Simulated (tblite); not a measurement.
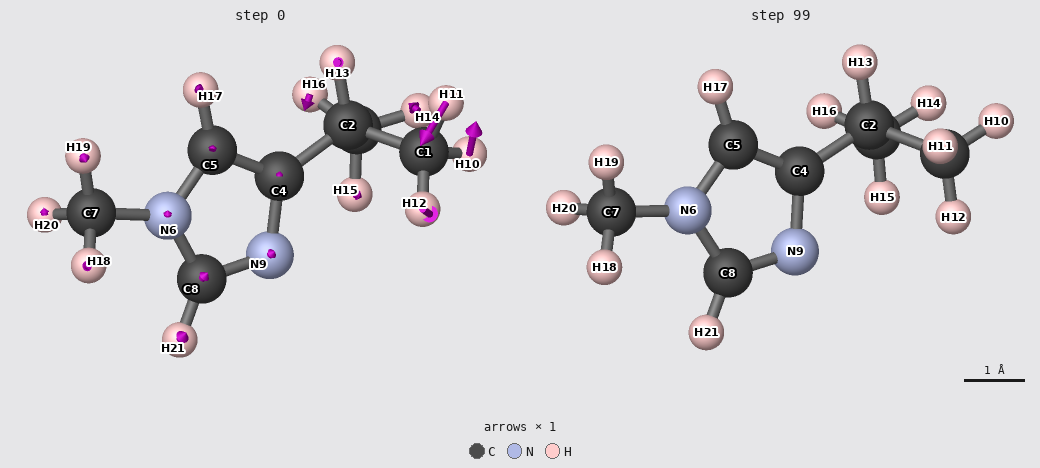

The structure of C$_{7}$H$_{12}$N$_{2}$ before (left) and after (right) a relaxation, at one scale. The purple arrows give the displacements, at their true length.

The picture is a ball-and-stick view, seen from a free direction.

These are results of GFN2-xTB geometry optimisation, gas phase (tblite 0.8.0), not measurements. 

Question: What changed between the two?

Answer: After 99 geometry steps the energy has fallen by 0.744 eV. An H atom moves most after the best rigid fit: 0.94 Å. By element the largest moves are H 0.94 Å, C 0.18 Å, N 0.14 Å. Near-neighbour distances that change, for instance: C–H 1.130 → 1.088 Å, C–N 1.475 → 1.435 Å, C–C 1.489 → 1.529 Å, C–C 1.401 → 1.368 Å. Bond angles that change, for instance: N–C–H 128.6° → 122.0°, C–C–H 116.0° → 109.4°, C–N–C 121.1° → 126.8°. Among other motions, torsion angles change about C–C by about 50°.

The GFN2-xTB geometry optimisation behind this (21 atoms in its input) needed 2.8 s of wall time on one thread of Intel Xeon at 2.5 GHz, with a peak memory of 0.18 GiB. The host was shared with other jobs.
